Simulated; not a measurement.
# A vibronic line shape

A model of a colour centre with displaced harmonic modes; the modes are chosen for illustration and stand for no material. The left panel shows one vibration and how strongly an electronic transition excites it, the right one the spectrum that follows, at 0 K and 600 K. The transition without any vibration lies at 4.652 eV (dashed).

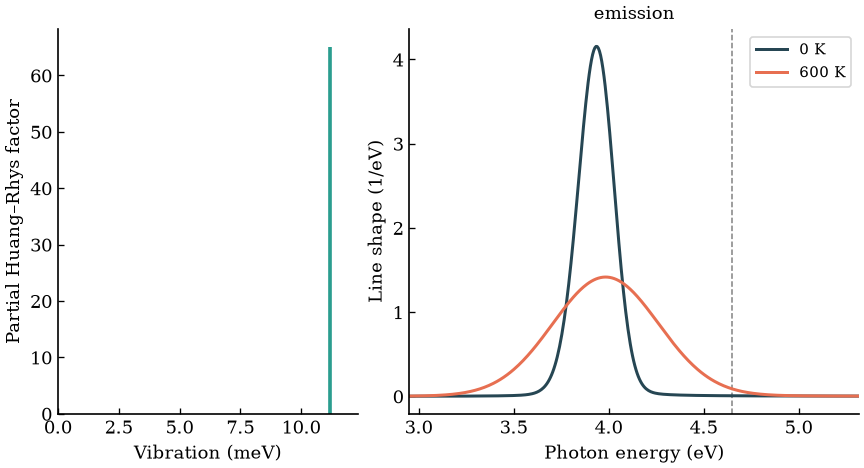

The Huang–Rhys factor is 65.00, the mean number of quanta that the transition leaves behind at low temperature, and the relaxation energy 0.73 eV. At absolute zero the zero-phonon line has a share exp(−65.00) = 5.9 × 10⁻²⁹ of the line shape, before the factor of the photon energy that emission and absorption add, so the spectrum is all sideband. From 0 K to 600 K the emission's width at half height goes from 216 to 654 meV.

Unless a measurement is named, the values are calculated.

The run (sum-sidebands (post-processing)) took 3.6 s on 1 thread of Arm Neoverse N1, shared host.
